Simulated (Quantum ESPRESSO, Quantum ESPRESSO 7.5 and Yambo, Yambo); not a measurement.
## Excitons of ZrS2 (1T monolayer) on ever denser meshes

Aim: follow the lowest exciton of ZrS2 (1T monolayer) as the mesh is refined.

Method: PBE and many-body steps on it, plane waves, in Quantum ESPRESSO 7.5 and Yambo 5.3.0.

### Step 1. Set-up

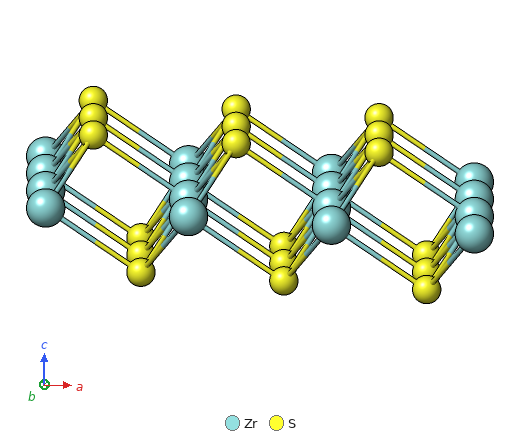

Start, viewed nearly edge on; zirconium light teal, sulfur yellow. 3×3×1 cells are drawn. Some periodic images of atoms are drawn too.

The cell holds 3 atoms: 1 Zr and 2 S. Cell: a = 3.689 Å, b = 3.689 Å, c = 16.000 Å, α = 90.0°, β = 90.0°, γ = 120.0°. Vacuum lies along c.

The structure was relaxed with PBE. The runs that relaxed it are not among those shown.

### Step 2. Empty states on the mesh, 6×6×1 mesh, 100 bands

This step: Quantum ESPRESSO 7.5; DFT, PBE, plane waves, norm-conserving pseudopotentials.

The sums over transitions need many empty states on a uniform mesh; this step solves for them.

Contents of pw.in:

```
&control
  calculation = 'nscf'
  prefix = 'x'
  outdir = 'o'
  pseudo_dir = 'pseudo'
/
&system
  ibrav = 0
  nat = 3
  ntyp = 2
  ecutwfc = 58.0
  nbnd = 100
  force_symmorphic = .true.
/
&electrons
  conv_thr = 1e-9
  electron_maxstep = 80
  diago_full_acc = .true.
  diago_thr_init = 5e-6
/
ATOMIC_SPECIES
  Zr 91.224 Zr.upf
  S 32.06 S.upf
CELL_PARAMETERS angstrom
  3.6890878886 -0.0000000002 0.0000000000
  -1.8445439442 3.1948438284 0.0000000000
  0.0000000000 0.0000000000 16.0000000000
ATOMIC_POSITIONS crystal
  Zr 0.0000000000 0.0000000000 0.5000000000
  S 0.3333333333 0.6666666667 0.5903858187
  S 0.6666666667 0.3333333333 0.4096141813
K_POINTS automatic
  6 6 1 0 0 0
```

Run with:

```console
OMP_NUM_THREADS=1 mpirun -n 8 pw.x -nk 4 -in pw.in > pw.out
```

The program printed:

```text
Program PWSCF v.7.5 starts

     This program is part of the open-source Quantum ESPRESSO suite
     for quantum simulation of materials; please cite
         "P. Giannozzi et al., J. Phys.:Condens. Matter 21 395502 (2009);
         "P. Giannozzi et al., J. Phys.:Condens. Matter 29 465901 (2017);
         "P. Giannozzi et al., J. Chem. Phys. 152 154105 (2020);
     in publications or presentations arising from this work. More details at

     Atomic positions and unit cell read from directory:
     o/x.save/

     Message from routine setup:
[...]
k = 0.0000 0.3849 0.0000 (  9500 PWs)   bands (ev):

[...]
28.6626  28.9626  29.3586  29.4932  29.9395  30.1457  30.4806  30.6140
    30.9128  30.9634  31.2667  31.3435  31.7911  31.8580  32.3495  32.4624
    32.6390  33.0330  33.2978  33.8493

          k =-0.0000-0.5774 0.0000 (  9430 PWs)   bands (ev):

     [... further k-points ...]

     highest occupied, lowest unoccupied level (ev):    -1.6161   -0.4081

     XML data file, pseudopotentials, collected wavefunctions

=------------------------------------------------------------------------------=
   JOB DONE.
=------------------------------------------------------------------------------=
```

The job ended after 11 s (8 MPI ranks of Intel Xeon Platinum 8559C (Emerald Rapids), shared host; peak memory 0.8 GiB).

This step gave:

- gap: 1.208 eV
- k of the valence top: 0, 0, 0
- k of the conduction bottom: 0, -0.5, 0
- least direct gap: 1.689 eV
- k points computed: 7
- lowest point of the top converged band, above the valence top: 34.36 eV

On this mesh the gap is 1.208 eV.

The density comes from a self-consistent run that is not shown.

### Step 3. Conversion and set-up

This step: Yambo 5.3.0; conversion and set-up on PBE, plane waves, norm-conserving pseudopotentials.

The states are converted to the many-body program's format and the q mesh is built.

Run with:

```console
(cd o/x.save; p2y > p2y.log; mv SAVE ../..); yambo > setup.log
```

The program printed:

```text
 Yambo, version 5.3.0

 [02] CORE Variables Setup
 =========================

  [02.01] Unit cells
  ==================

  Cell kind             :  HCP
  Atoms in the cell     :  Zr  S
  number of Zr atoms    :  1
  number of S  atoms    :  2

  List of atomic masses
  Mass of Zr    :  91.22400
  Mass of S     :  32.06000

  List of atomic coordinates    : [cc]
  Zr1       :   0.00000   0.00000  15.11781  order 1
  S1       : -0.22259E-09   4.0249       17.851      order 2
  S2       :   3.48568   2.01246  12.38494  order 3

[...]
BZ  Q-points                                      :   36

 K/Q-points units:
 rlu = crystal or reduced units; cc = cartesian coordinates; iku = interal k-units

 Q [1]          [rlu]:  0.000000  0.000000  0.000000
 Q [2]          [rlu]:  0.95280E-17  0.16667       0.0000
 Q [3]          [rlu]:  0.19056E-16  0.33333       0.0000
 Q [4]          [rlu]: -0.28584E-16 -0.50000       0.0000
 Q [5]          [rlu]:  0.166667  0.166667  0.000000
 Q [6]          [rlu]:  0.166667  0.333333  0.000000
 Q [7]          [rlu]:  0.333333  0.333333  0.000000

  [03.01] X indexes
  =================

   [03.01.01] Sigma indexes
   ========================

 [06] Game Over & Game summary
```

### Step 4. Screening and self-energy, 6×6×1 mesh, 100 bands, screening to 108.8 eV

G0W0 replaces the xc potential by the self-energy, built once from these orbitals. Only a window of levels is corrected, while the sums run over the empty bands that the input names.

This step: G0W0 on PBE, plane waves, norm-conserving pseudopotentials.

Contents of gw1.in:

```
HF_and_locXC
gw0
dyson
ppa
em1d
rim_cut
rim_w
RandQpts= 3000000
RandGvec= 100 RL
CUTGeo= "slab z"
RandGvecW= 9 RL
EXXRLvcs= 58 Ry
VXCRLvcs= 232 Ry
Chimod= "HARTREE"
% BndsRnXp
 1 | 100 |
%
NGsBlkXp= 8 Ry
% LongDrXp
 1 | 1 | 0 |
%
% GbndRnge
 1 | 100 |
%
DysSolver= "n"
ExtendOut
PPAPntXp= 27.21138 eV
% QPkrange
 1 | 1 | 11 | 14 |
 4 | 4 | 11 | 14 |
%
```

Run with:

```console
OMP_NUM_THREADS=2 mpirun -n 4 yambo -F gw1.in -J gw1 -C gw1 > gw1.log
```

The program printed:

```text
 Yambo, version 5.3.0

 [02] CORE Variables Setup
 =========================

  [... cell, symmetries and grids as in the set-up ...]

  [02.05] Energies & Occupations
  ==============================

  [X] === General ===
  [X] Electronic Temperature                        :  0.000000  0.000000 [eV K]
  [X] Bosonic    Temperature                        :  0.000000  0.000000 [eV K]
  [X] Finite Temperature mode                       : no
  [X] El. density                                   :  0.12727E+24 [cm-3]
[...]
QP @ state[ 1 ] b range                          :  11  14
  QP @ state[ 2 ] K range                          :   4   4
  QP @ state[ 2 ] b range                          :  11  14
  GF energies kind                                 : Perdew, Burke & Ernzerhof(X)+Perdew, Burke & Ernzerhof(C)
  GF WF`s kind                                     : Perdew, Burke & Ernzerhof(X)+Perdew, Burke & Ernzerhof(C)
  Xs energies kind                                 : Perdew, Burke & Ernzerhof(X)+Perdew, Burke & Ernzerhof(C)
  Xs WF`s kind                                     : Perdew, Burke & Ernzerhof(X)+Perdew, Burke & Ernzerhof(C)

 [14] Game Over & Game summary
```

Numbers from this step:

```yaml
g0w0_gap_on_the_points_computed: 2.707 eV
starting_gap_on_the_mesh: 1.208 eV
k_of_the_valence_top: 0, 0, 0
k_of_the_conduction_bottom: 0, -0.5, 0
least_direct_g0w0_gap_on_the_computed_points: 3.399 eV
```

The gap on the mesh goes from 1.21 eV to 2.71 eV, a correction of +1.50 eV.

The gap opens by 1.499 eV; the next steps shift the empty bands rigidly by 1.710 eV, the correction at the start's least direct gap. The exciton steps add spin-orbit coupling, which this shift does not hold.

### Step 5. Empty states on the mesh, 6×6×1 mesh, 68 bands

This step: Quantum ESPRESSO 7.5; DFT, PBE with spin-orbit coupling, plane waves, norm-conserving pseudopotentials.

Edit pw.in of step 2 so:

```diff
@@ -11,4 +11,6 @@
   ecutwfc = 58.0
-  nbnd = 100
+  nbnd = 68
   force_symmorphic = .true.
+  noncolin = .true.
+  lspinorb = .true.
 /
```

Run with:

```console
OMP_NUM_THREADS=1 mpirun -n 8 pw.x -nk 4 -in pw.in > pw.out
```

The program printed:

```text
[banner, memory and clock lines left out]
Program PWSCF v.7.5 starts

     Atomic positions and unit cell read from directory:
     o/x.save/

     Message from routine setup:
     using ibrav=0 with symmetry is DISCOURAGED, use correct ibrav instead

     bravais-lattice index     =            0
     lattice parameter (alat)  =       6.9714  a.u.
     unit-cell volume          =    1272.5804 (a.u.)^3
     number of atoms/cell      =            3
     number of atomic types    =            2
     number of electrons       =        24.00
[...]
12.9286  12.9287  14.5278  14.5278

          k = 0.0000 0.1925 0.0000 (  9531 PWs)   bands (ev):

[...]
13.5490  13.5490  14.2048  14.2052

          k = 0.0000 0.3849 0.0000 (  9500 PWs)   bands (ev):

[...]
9.4173   9.4173   9.7115   9.7115   9.7708   9.7708   9.9776   9.9776
    10.9232  10.9232  11.4219  11.4219  11.6674  11.6674  11.7839  11.7839
    11.8181  11.8181  13.0336  13.0337

          k =-0.0000-0.5774 0.0000 (  9430 PWs)   bands (ev):

     [... further k-points ...]

     highest occupied, lowest unoccupied level (ev):    -1.5720   -0.4061

     XML data file, pseudopotentials, collected wavefunctions
```

It took 14 s on 8 MPI ranks; peak memory 1 GiB; 1.9 min of CPU time.

This step gave:

```yaml
gap: 1.166 eV
k_of_the_valence_top: 0, 0, 0
k_of_the_conduction_bottom: 0, -0.5, 0
least_direct_gap: 1.645 eV
k_points_computed: 7
lowest_point_of_the_top_converged_band_above_the_valence_top: 13.26 eV
```

On this mesh the gap is 1.166 eV.

The density comes from a self-consistent run that is not shown, made with spin-orbit coupling and fully relativistic files.

### Step 6. Conversion and set-up

This step: Yambo 5.3.0; conversion and set-up on PBE with spin-orbit coupling, plane waves, norm-conserving pseudopotentials.

Run with:

```console
(cd o/x.save; p2y > p2y.log; mv SAVE ../..); yambo > setup.log
```

The program printed:

```text
 Yambo, version 5.3.0

 [02] CORE Variables Setup
 =========================

  [02.01] Unit cells
  ==================

  Cell kind             :  HCP
  Atoms in the cell     :  Zr  S
  number of Zr atoms    :  1
  number of S  atoms    :  2

  List of atomic masses
  Mass of Zr    :  91.22400
  Mass of S     :  32.06000

  List of atomic coordinates    : [cc]
  Zr1       :   0.00000   0.00000  15.11781  order 1
  S1       : -0.22259E-09   4.0249       17.851      order 2
  S2       :   3.48568   2.01246  12.38494  order 3

[...]
BZ  Q-points                                      :   36

 K/Q-points units:
 rlu = crystal or reduced units; cc = cartesian coordinates; iku = interal k-units

 Q [1]          [rlu]:  0.000000  0.000000  0.000000
 Q [2]          [rlu]:  0.95280E-17  0.16667       0.0000
 Q [3]          [rlu]:  0.19056E-16  0.33333       0.0000
 Q [4]          [rlu]: -0.28584E-16 -0.50000       0.0000
 Q [5]          [rlu]:  0.166667  0.166667  0.000000
 Q [6]          [rlu]:  0.166667  0.333333  0.000000
 Q [7]          [rlu]:  0.333333  0.333333  0.000000

  [03.01] X indexes
  =================

   [03.01.01] Sigma indexes
   ========================

 [06] Game Over & Game summary
```

(Part 1 of 4 ends here.)

[Paths, hosts, dates, memory and timing lines, banners, echoed tables and standing remarks are left out of the program output.]

[Logs are printed without paths, hosts, clocks, repeated set-up lines and the standing remarks that a program may print on its own settings, such as how far it seeks lower states.]

[Runs of the session that timed out or met a known fault of the program may be left out.]

[Hosts, paths, dates, database ids (printed as entryN), source tags and the programs' standing remarks are cut or masked in the printed files.]
